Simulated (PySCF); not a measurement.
C$_{6}$H$_{8}$O$_{2}$ (SMILES COCc1ccoc1)

| atom | x (Å) | y (Å) | z (Å) |
| --- | --- | --- | --- |
| C | -1.9911 | -0.8878 | 0.6460 |
| O | -1.7015 | 0.4717 | 0.8495 |
| C | -0.9280 | 1.0450 | -0.1832 |
| C | 0.4506 | 0.4708 | -0.2829 |
| C | 1.4210 | 0.4172 | 0.7564 |
| C | 2.5084 | -0.1963 | 0.2219 |
| O | 2.2867 | -0.5239 | -1.0622 |
| C | 1.0388 | -0.1252 | -1.3591 |
| H | -2.6332 | -1.1921 | 1.4700 |
| H | -2.5171 | -1.0412 | -0.3049 |
| H | -1.0818 | -1.4999 | 0.6475 |
| H | -1.4399 | 0.9322 | -1.1520 |
| H | -0.8733 | 2.1086 | 0.0676 |
| H | 1.3001 | 0.7832 | 1.7546 |
| H | 3.4649 | -0.4478 | 0.6346 |
| H | 0.6879 | -0.3054 | -2.3561 |

Geometry: GFN2-xTB.

Theory: PySCF 2.14.0, PBE0/def2-SVPD, SCF density, gas phase.

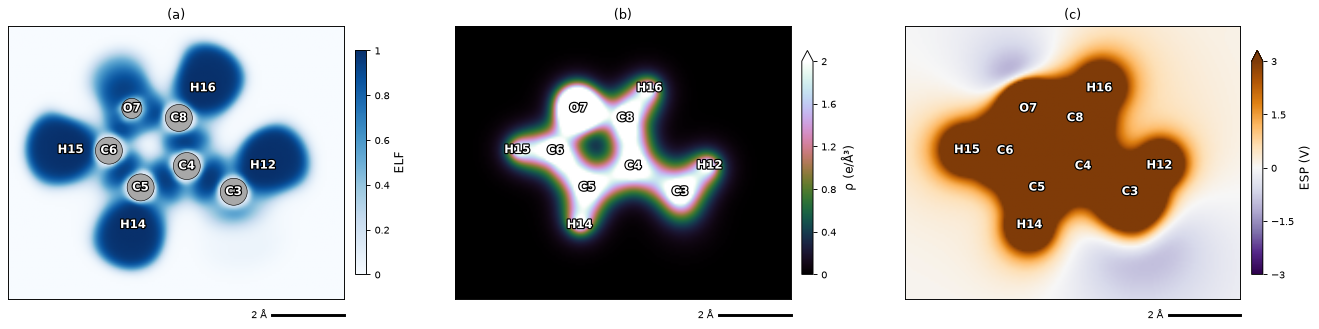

Figure 1. (a) ELF; (b) electron density; (c) electrostatic potential on the plane of atoms C5, C6 and O7. Grey discs cover the atomic cores in the ELF map.

Read the bonding off the picture.

- The section cuts through C, O and H sites.
- C–O (1.34 Å): ρ is about 2.4 e/Å³ halfway; the ELF peaks at about 0.90 between the atoms; a shared but strongly polarised pair.
- C–C (1.36 Å): ρ at the midpoint is about 2.2 e/Å³; the ELF peaks at about 0.95 between the atoms (a covalent bond).
- C–H (1.07 Å): the density is about 2 e/Å³ at the midpoint; the ELF climbs to about 1 towards the hydrogen, as it does in any bond to H (a covalent bond by its length).
- C–C (1.42 Å): ρ is about 1.9 e/Å³ halfway; the ELF peaks at about 0.95 between the atoms, as expected for localised, covalent bonding.
- C–C (1.50 Å): the density is about 1.7 e/Å³ at the midpoint; the ELF peaks at about 0.95 between the atoms; a shared electron pair.
- The ELF also peaks beside O7, away from the bonds: lone-pair regions.
- In this plane, outside the dense part of the molecule, the potential is most negative (−1.1 V) near O7.

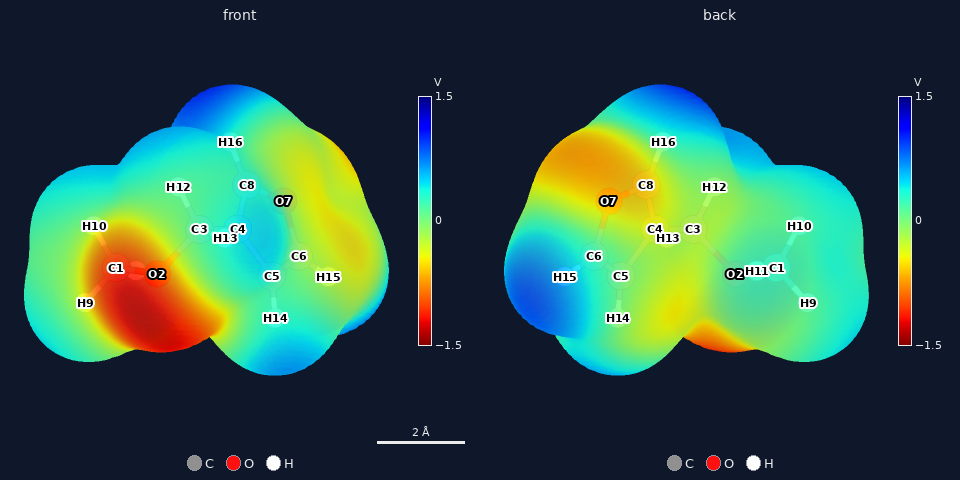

Figure 2. The molecular electrostatic potential painted on the density surface at 0.001 e/bohr³, seen from the front and from behind; red is negative and blue positive.

Where is the surface potential most negative and most positive?

The most negative region (about −1.3 V, or −30 kcal/mol for a unit charge) lies over O2, the most positive (about +1.0 V, or +23 kcal/mol for a unit charge) over H16. O2 is a likely acceptor of a hydrogen bond.

Cost: the TDDFT PBE0/def2-SVPD run behind this (16 atoms in its input) took 32 s of wall time on one thread of AMD EPYC 7R13, with a peak memory of 0.92 GiB. The host was shared, so the time is rough.
